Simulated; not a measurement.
GeH4F: molecular dynamics (part 1 of 3)

The run: molecular dynamics of GeH4F, multiplicity 2. Method and program: UHF/def2-mTZVP.

It belongs to a series of runs on one base structure; here: dynamics from the highest image of the converged band.

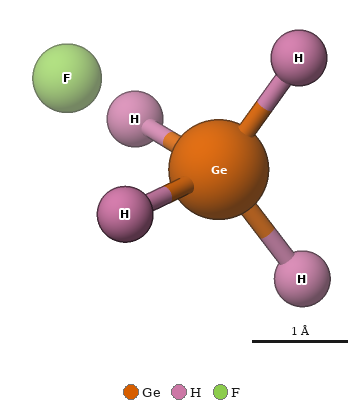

Fig. 1: The starting structure (ball-and-stick view, seen at a tilt). Sticks mark near contacts. Bond lengths as drawn: Ge–H 1.53 to 1.64 Å.

Input:
```yaml
crystal:
  periodic: [false, false, false]
  atoms:
    - { symbol: Ge, position_ang: [4.1e-05, 6.0e-06, 0.005349] }
    - { symbol: H, position_ang: [-0.00103, 2.3e-05, 1.649517] }
    - { symbol: H, position_ang: [1.45915, -2.0e-06, -0.452896] }
    - { symbol: H, position_ang: [-0.728969, 1.26344, -0.454203] }
    - { symbol: H, position_ang: [-0.728967, -1.26344, -0.454175] }
    - { symbol: F, position_ang: [0.001375, -2.7e-05, 2.977808] }
magnetization:
  spin_polarized: true
  initial_magnetization: 1
basis:
  gaussian: { orbitals: def2-mTZVP }
hamiltonian:
  xc: hf
md:
  timestep: 0.5
  n_steps: 200
  ensemble: nve
  temperature: 100.0
  initial_velocities: maxwell_boltzmann
  seed: 5973
```

Run as:
```bash
dft run input.yaml --threads 1 --pin off --max-ram 2048MiB --backend cpu --events-out ev --progress --plain --runs-dir out
```

The program's output:
```
Engine: dft, aarch64-unknown-linux-gnu
Functional definition: HF
  exchange = exact_x
  correlation = 0
667 factors; integrals over basis functions are off by at most 8.0e-4 eV
mean field evaluation 1: about -59237.5982 eV, gradient 2.3e1 eV
mean field evaluation 2: about -59237.5984 eV, gradient 2.3e1 eV
mean field evaluation 4: about -59240.3093 eV, gradient 3.4e0 eV
mean field evaluation 8: about -59240.7518 eV, gradient 2.6e-1 eV
mean field evaluation 16: about -59239.1477 eV, gradient 3.9e0 eV
mean field -59240.75397075 eV, -2177.0575535997 hartree, gradient 2.5e-5 eV, S^2 0.791063; 0 other end points of the search recorded, 0 dependent functions left out
the calculation of the forces begins
reference -59240.75397075 eV, -2177.0575535997 hartree; 23, 22 occupied and 44, 45 virtual orbitals, 667 factors
md step     0: t =     0.00 fs  T =   100.0 K  F+E_penalty+E_count = -59240.75397075 eV  E_kin = 0.051704 eV  conserved = -59240.70226675 eV  (58 SCF iters)
these checks for a lower state are left out or cut short: starts, cluster_reference, orbital_swaps, neighbouring_geometries, increment
667 factors; integrals over basis functions are off by at most 8.0e-4 eV
mean field evaluation 32: about -59240.7545 eV, gradient 1.2e-5 eV
mean field -59240.75450139 eV, -2177.0575731005 hartree, gradient 1.2e-5 eV, S^2 0.792296; 0 other end points of the search recorded, 0 dependent functions left out
the calculation of the forces begins
reference -59240.75450139 eV, -2177.0575731005 hartree; 23, 22 occupied and 44, 45 virtual orbitals, 667 factors
md step     1: t =     0.50 fs  T =   101.1 K  F+E_penalty+E_count = -59240.75450139 eV  E_kin = 0.052254 eV  conserved = -59240.70224744 eV  (35 SCF iters)
[... from here on the SCF iterations and repeated set-up lines of each step are left out, up to the last step ...]
md step     2: t =     1.00 fs  T =   104.2 K  F+E_penalty+E_count = -59240.75607000 eV  E_kin = 0.053860 eV  conserved = -59240.70220979 eV  (35 SCF iters)
md step     3: t =     1.50 fs  T =   110.4 K  F+E_penalty+E_count = -59240.75923998 eV  E_kin = 0.057097 eV  conserved = -59240.70214315 eV  (34 SCF iters)
md step     4: t =     2.00 fs  T =   121.9 K  F+E_penalty+E_count = -59240.76503781 eV  E_kin = 0.063009 eV  conserved = -59240.70202898 eV  (34 SCF iters)
md step     5: t =     2.50 fs  T =   142.0 K  F+E_penalty+E_count = -59240.77524835 eV  E_kin = 0.073413 eV  conserved = -59240.70183525 eV  (32 SCF iters)
md step     6: t =     3.00 fs  T =   176.8 K  F+E_penalty+E_count = -59240.79292935 eV  E_kin = 0.091420 eV  conserved = -59240.70150902 eV  (33 SCF iters)
md step     7: t =     3.50 fs  T =   236.5 K  F+E_penalty+E_count = -59240.82326475 eV  E_kin = 0.122291 eV  conserved = -59240.70097421 eV  (32 SCF iters)
md step     8: t =     4.00 fs  T =   337.8 K  F+E_penalty+E_count = -59240.87480468 eV  E_kin = 0.174647 eV  conserved = -59240.70015741 eV  (35 SCF iters)
md step     9: t =     4.50 fs  T =   505.9 K  F+E_penalty+E_count = -59240.96069304 eV  E_kin = 0.261586 eV  conserved = -59240.69910753 eV  (33 SCF iters)
md step    10: t =     5.00 fs  T =   773.5 K  F+E_penalty+E_count = -59241.09817390 eV  E_kin = 0.399905 eV  conserved = -59240.69826909 eV  (33 SCF iters)
md step    11: t =     5.50 fs  T =  1167.2 K  F+E_penalty+E_count = -59241.30238531 eV  E_kin = 0.603483 eV  conserved = -59240.69890245 eV  (34 SCF iters)
md step    12: t =     6.00 fs  T =  1671.9 K  F+E_penalty+E_count = -59241.56806435 eV  E_kin = 0.864460 eV  conserved = -59240.70360476 eV  (33 SCF iters)
md step    13: t =     6.50 fs  T =  2159.2 K  F+E_penalty+E_count = -59241.83256136 eV  E_kin = 1.116394 eV  conserved = -59240.71616693 eV  (32 SCF iters)
md step    14: t =     7.00 fs  T =  2307.0 K  F+E_penalty+E_count = -59241.92934243 eV  E_kin = 1.192823 eV  conserved = -59240.73651944 eV  (35 SCF iters)
md step    15: t =     7.50 fs  T =  1704.8 K  F+E_penalty+E_count = -59241.62395061 eV  E_kin = 0.881465 eV  conserved = -59240.74248520 eV  (35 SCF iters)
md step    16: t =     8.00 fs  T =   537.5 K  F+E_penalty+E_count = -59240.97203272 eV  E_kin = 0.277887 eV  conserved = -59240.69414523 eV  (29 SCF iters)
md step    17: t =     8.50 fs  T =   113.1 K  F+E_penalty+E_count = -59240.72243423 eV  E_kin = 0.058458 eV  conserved = -59240.66397613 eV  (28 SCF iters)
md step    18: t =     9.00 fs  T =  1039.4 K  F+E_penalty+E_count = -59241.25827006 eV  E_kin = 0.537395 eV  conserved = -59240.72087526 eV  (29 SCF iters)
md step    19: t =     9.50 fs  T =  2079.9 K  F+E_penalty+E_count = -59241.82013820 eV  E_kin = 1.075391 eV  conserved = -59240.74474738 eV  (29 SCF iters)
md step    20: t =    10.00 fs  T =  2337.5 K  F+E_penalty+E_count = -59241.93633690 eV  E_kin = 1.208601 eV  conserved = -59240.72773635 eV  (33 SCF iters)
md step    21: t =    10.50 fs  T =  1998.4 K  F+E_penalty+E_count = -59241.74319867 eV  E_kin = 1.033247 eV  conserved = -59240.70995167 eV  (32 SCF iters)
md step    22: t =    11.00 fs  T =  1475.9 K  F+E_penalty+E_count = -59241.46430249 eV  E_kin = 0.763082 eV  conserved = -59240.70122021 eV  (32 SCF iters)
md step    23: t =    11.50 fs  T =  1004.4 K  F+E_penalty+E_count = -59241.21799365 eV  E_kin = 0.519322 eV  conserved = -59240.69867133 eV  (34 SCF iters)
md step    24: t =    12.00 fs  T =   655.2 K  F+E_penalty+E_count = -59241.03762597 eV  E_kin = 0.338774 eV  conserved = -59240.69885205 eV  (35 SCF iters)
md step    25: t =    12.50 fs  T =   421.5 K  F+E_penalty+E_count = -59240.91774462 eV  E_kin = 0.217937 eV  conserved = -59240.69980805 eV  (35 SCF iters)
md step    26: t =    13.00 fs  T =   273.8 K  F+E_penalty+E_count = -59240.84226516 eV  E_kin = 0.141549 eV  conserved = -59240.70071576 eV  (30 SCF iters)
md step    27: t =    13.50 fs  T =   183.9 K  F+E_penalty+E_count = -59240.79643443 eV  E_kin = 0.095083 eV  conserved = -59240.70135106 eV  (32 SCF iters)
md step    28: t =    14.00 fs  T =   132.0 K  F+E_penalty+E_count = -59240.76998098 eV  E_kin = 0.068254 eV  conserved = -59240.70172682 eV  (33 SCF iters)
md step    29: t =    14.50 fs  T =   106.2 K  F+E_penalty+E_count = -59240.75681582 eV  E_kin = 0.054911 eV  conserved = -59240.70190449 eV  (32 SCF iters)
md step    30: t =    15.00 fs  T =   100.8 K  F+E_penalty+E_count = -59240.75405317 eV  E_kin = 0.052129 eV  conserved = -59240.70192439 eV  (34 SCF iters)
md step    31: t =    15.50 fs  T =   115.2 K  F+E_penalty+E_count = -59240.76137212 eV  E_kin = 0.059583 eV  conserved = -59240.70178922 eV  (33 SCF iters)
md step    32: t =    16.00 fs  T =   153.8 K  F+E_penalty+E_count = -59240.78097150 eV  E_kin = 0.079509 eV  conserved = -59240.70146237 eV  (33 SCF iters)
md step    33: t =    16.50 fs  T =   226.8 K  F+E_penalty+E_count = -59240.81814789 eV  E_kin = 0.117271 eV  conserved = -59240.70087661 eV  (31 SCF iters)
md step    34: t =    17.00 fs  T =   352.8 K  F+E_penalty+E_count = -59240.88236749 eV  E_kin = 0.182386 eV  conserved = -59240.69998158 eV  (41 SCF iters)
md step    35: t =    17.50 fs  T =   559.4 K  F+E_penalty+E_count = -59240.98813264 eV  E_kin = 0.289244 eV  conserved = -59240.69888877 eV  (34 SCF iters)
md step    36: t =    18.00 fs  T =   880.6 K  F+E_penalty+E_count = -59241.15347447 eV  E_kin = 0.455288 eV  conserved = -59240.69818620 eV  (33 SCF iters)
md step    37: t =    18.50 fs  T =  1338.5 K  F+E_penalty+E_count = -59241.39146741 eV  E_kin = 0.692046 eV  conserved = -59240.69942173 eV  (32 SCF iters)
md step    38: t =    19.00 fs  T =  1899.5 K  F+E_penalty+E_count = -59241.68773598 eV  E_kin = 0.982123 eV  conserved = -59240.70561266 eV  (33 SCF iters)
md step    39: t =    19.50 fs  T =  2393.6 K  F+E_penalty+E_count = -59241.95819659 eV  E_kin = 1.237580 eV  conserved = -59240.72061670 eV  (32 SCF iters)
md step    40: t =    20.00 fs  T =  2443.6 K  F+E_penalty+E_count = -59242.00539115 eV  E_kin = 1.263462 eV  conserved = -59240.74192934 eV  (35 SCF iters)
md step    41: t =    20.50 fs  T =  1662.4 K  F+E_penalty+E_count = -59241.59888329 eV  E_kin = 0.859545 eV  conserved = -59240.73933846 eV  (35 SCF iters)
md step    42: t =    21.00 fs  T =   485.4 K  F+E_penalty+E_count = -59240.93093042 eV  E_kin = 0.250979 eV  conserved = -59240.67995114 eV  (28 SCF iters)
md step    43: t =    21.50 fs  T =   368.0 K  F+E_penalty+E_count = -59240.86070511 eV  E_kin = 0.190254 eV  conserved = -59240.67045154 eV  (29 SCF iters)
md step    44: t =    22.00 fs  T =  1497.1 K  F+E_penalty+E_count = -59241.50710430 eV  E_kin = 0.774086 eV  conserved = -59240.73301878 eV  (28 SCF iters)
md step    45: t =    22.50 fs  T =  2432.1 K  F+E_penalty+E_count = -59242.00223851 eV  E_kin = 1.257517 eV  conserved = -59240.74472187 eV  (30 SCF iters)
md step    46: t =    23.00 fs  T =  2516.9 K  F+E_penalty+E_count = -59242.02574458 eV  E_kin = 1.301322 eV  conserved = -59240.72442224 eV  (31 SCF iters)
md step    47: t =    23.50 fs  T =  2071.8 K  F+E_penalty+E_count = -59241.77915620 eV  E_kin = 1.071179 eV  conserved = -59240.70797748 eV  (33 SCF iters)
md step    48: t =    24.00 fs  T =  1501.5 K  F+E_penalty+E_count = -59241.47691018 eV  E_kin = 0.776320 eV  conserved = -59240.70059065 eV  (33 SCF iters)
md step    49: t =    24.50 fs  T =  1010.2 K  F+E_penalty+E_count = -59241.22098785 eV  E_kin = 0.522308 eV  conserved = -59240.69867966 eV  (34 SCF iters)
md step    50: t =    25.00 fs  T =   652.9 K  F+E_penalty+E_count = -59241.03662931 eV  E_kin = 0.337573 eV  conserved = -59240.69905619 eV  (35 SCF iters)
md step    51: t =    25.50 fs  T =   418.3 K  F+E_penalty+E_count = -59240.91627791 eV  E_kin = 0.216297 eV  conserved = -59240.69998127 eV  (36 SCF iters)
md step    52: t =    26.00 fs  T =   278.8 K  F+E_penalty+E_count = -59240.84486923 eV  E_kin = 0.144152 eV  conserved = -59240.70071758 eV  (32 SCF iters)
md step    53: t =    26.50 fs  T =   212.0 K  F+E_penalty+E_count = -59240.81064715 eV  E_kin = 0.109606 eV  conserved = -59240.70104088 eV  (32 SCF iters)
md step    54: t =    27.00 fs  T =   208.0 K  F+E_penalty+E_count = -59240.80847467 eV  E_kin = 0.107568 eV  conserved = -59240.70090629 eV  (33 SCF iters)
md step    55: t =    27.50 fs  T =   271.2 K  F+E_penalty+E_count = -59240.84051664 eV  E_kin = 0.140215 eV  conserved = -59240.70030141 eV  (32 SCF iters)
md step    56: t =    28.00 fs  T =   420.0 K  F+E_penalty+E_count = -59240.91643033 eV  E_kin = 0.217149 eV  conserved = -59240.69928090 eV  (31 SCF iters)
md step    57: t =    28.50 fs  T =   685.4 K  F+E_penalty+E_count = -59241.05255214 eV  E_kin = 0.354355 eV  conserved = -59240.69819722 eV  (35 SCF iters)
md step    58: t =    29.00 fs  T =  1099.7 K  F+E_penalty+E_count = -59241.26671227 eV  E_kin = 0.568585 eV  conserved = -59240.69812728 eV  (34 SCF iters)
md step    59: t =    29.50 fs  T =  1665.5 K  F+E_penalty+E_count = -59241.56250481 eV  E_kin = 0.861131 eV  conserved = -59240.70137371 eV  (33 SCF iters)
md step    60: t =    30.00 fs  T =  2290.5 K  F+E_penalty+E_count = -59241.89599238 eV  E_kin = 1.184262 eV  conserved = -59240.71173043 eV  (34 SCF iters)
md step    61: t =    30.50 fs  T =  2693.2 K  F+E_penalty+E_count = -59242.12476430 eV  E_kin = 1.392478 eV  conserved = -59240.73228590 eV  (30 SCF iters)
md step    62: t =    31.00 fs  T =  2394.2 K  F+E_penalty+E_count = -59241.98903414 eV  E_kin = 1.237901 eV  conserved = -59240.75113318 eV  (35 SCF iters)
md step    63: t =    31.50 fs  T =  1213.6 K  F+E_penalty+E_count = -59241.34730506 eV  E_kin = 0.627491 eV  conserved = -59240.71981401 eV  (35 SCF iters)
md step    64: t =    32.00 fs  T =   266.2 K  F+E_penalty+E_count = -59240.79362904 eV  E_kin = 0.137620 eV  conserved = -59240.65600913 eV  (28 SCF iters)
md step    65: t =    32.50 fs  T =   892.1 K  F+E_penalty+E_count = -59241.16200493 eV  E_kin = 0.461265 eV  conserved = -59240.70073966 eV  (29 SCF iters)
md step    66: t =    33.00 fs  T =  2197.4 K  F+E_penalty+E_count = -59241.88654495 eV  E_kin = 1.136137 eV  conserved = -59240.75040817 eV  (28 SCF iters)
md step    67: t =    33.50 fs  T =  2755.6 K  F+E_penalty+E_count = -59242.16373204 eV  E_kin = 1.424781 eV  conserved = -59240.73895152 eV  (31 SCF iters)
md step    68: t =    34.00 fs  T =  2487.8 K  F+E_penalty+E_count = -59242.00306060 eV  E_kin = 1.286295 eV  conserved = -59240.71676584 eV  (31 SCF iters)
md step    69: t =    34.50 fs  T =  1873.2 K  F+E_penalty+E_count = -59241.67257857 eV  E_kin = 0.968523 eV  conserved = -59240.70405568 eV  (34 SCF iters)
md step    70: t =    35.00 fs  T =  1254.6 K  F+E_penalty+E_count = -59241.34793946 eV  E_kin = 0.648664 eV  conserved = -59240.69927583 eV  (34 SCF iters)
md step    71: t =    35.50 fs  T =   772.3 K  F+E_penalty+E_count = -59241.09771192 eV  E_kin = 0.399288 eV  conserved = -59240.69842378 eV  (35 SCF iters)
md step    72: t =    36.00 fs  T =   454.4 K  F+E_penalty+E_count = -59240.93386386 eV  E_kin = 0.234960 eV  conserved = -59240.69890407 eV  (32 SCF iters)
md step    73: t =    36.50 fs  T =   289.4 K  F+E_penalty+E_count = -59240.84899325 eV  E_kin = 0.149616 eV  conserved = -59240.69937712 eV  (32 SCF iters)
md step    74: t =    37.00 fs  T =   264.4 K  F+E_penalty+E_count = -59240.83599752 eV  E_kin = 0.136688 eV  conserved = -59240.69930944 eV  (34 SCF iters)
md step    75: t =    37.50 fs  T =   381.7 K  F+E_penalty+E_count = -59240.89599849 eV  E_kin = 0.197331 eV  conserved = -59240.69866710 eV  (32 SCF iters)
md step    76: t =    38.00 fs  T =   659.4 K  F+E_penalty+E_count = -59241.03884571 eV  E_kin = 0.340933 eV  conserved = -59240.69791288 eV  (32 SCF iters)
md step    77: t =    38.50 fs  T =  1117.8 K  F+E_penalty+E_count = -59241.27625052 eV  E_kin = 0.577958 eV  conserved = -59240.69829229 eV  (34 SCF iters)
md step    78: t =    39.00 fs  T =  1743.2 K  F+E_penalty+E_count = -59241.60352957 eV  E_kin = 0.901322 eV  conserved = -59240.70220764 eV  (32 SCF iters)
md step    79: t =    39.50 fs  T =  2419.9 K  F+E_penalty+E_count = -59241.96470387 eV  E_kin = 1.251168 eV  conserved = -59240.71353602 eV  (28 SCF iters)
md step    80: t =    40.00 fs  T =  2834.5 K  F+E_penalty+E_count = -59242.20096119 eV  E_kin = 1.465555 eV  conserved = -59240.73540662 eV  (28 SCF iters)
md step    81: t =    40.50 fs  T =  2478.0 K  F+E_penalty+E_count = -59242.03540393 eV  E_kin = 1.281222 eV  conserved = -59240.75418241 eV  (36 SCF iters)
md step    82: t =    41.00 fs  T =  1206.5 K  F+E_penalty+E_count = -59241.34077273 eV  E_kin = 0.623824 eV  conserved = -59240.71694849 eV  (29 SCF iters)
md step    83: t =    41.50 fs  T =   281.3 K  F+E_penalty+E_count = -59240.79776591 eV  E_kin = 0.145450 eV  conserved = -59240.65231550 eV  (28 SCF iters)
md step    84: t =    42.00 fs  T =  1034.0 K  F+E_penalty+E_count = -59241.24122970 eV  E_kin = 0.534615 eV  conserved = -59240.70661507 eV  (28 SCF iters)
md step    85: t =    42.50 fs  T =  2374.8 K  F+E_penalty+E_count = -59241.98180451 eV  E_kin = 1.227891 eV  conserved = -59240.75391357 eV  (28 SCF iters)
md step    86: t =    43.00 fs  T =  2871.3 K  F+E_penalty+E_count = -59242.22350162 eV  E_kin = 1.484564 eV  conserved = -59240.73893741 eV  (30 SCF iters)
md step    87: t =    43.50 fs  T =  2529.7 K  F+E_penalty+E_count = -59242.02413172 eV  E_kin = 1.307954 eV  conserved = -59240.71617723 eV  (30 SCF iters)
md step    88: t =    44.00 fs  T =  1860.0 K  F+E_penalty+E_count = -59241.66534381 eV  E_kin = 0.961677 eV  conserved = -59240.70366693 eV  (33 SCF iters)
md step    89: t =    44.50 fs  T =  1207.0 K  F+E_penalty+E_count = -59241.32303363 eV  E_kin = 0.624081 eV  conserved = -59240.69895247 eV  (34 SCF iters)
md step    90: t =    45.00 fs  T =   712.9 K  F+E_penalty+E_count = -59241.06657057 eV  E_kin = 0.368588 eV  conserved = -59240.69798249 eV  (34 SCF iters)
md step    91: t =    45.50 fs  T =   411.0 K  F+E_penalty+E_count = -59240.91077192 eV  E_kin = 0.212524 eV  conserved = -59240.69824799 eV  (32 SCF iters)
```

The run behind this (6 atoms in its input) took 3.3 min (wall time) on one thread of Arm Neoverse V2, with a peak memory of 0.13 GiB. The host was shared, so the time is rough. The program was a development build.
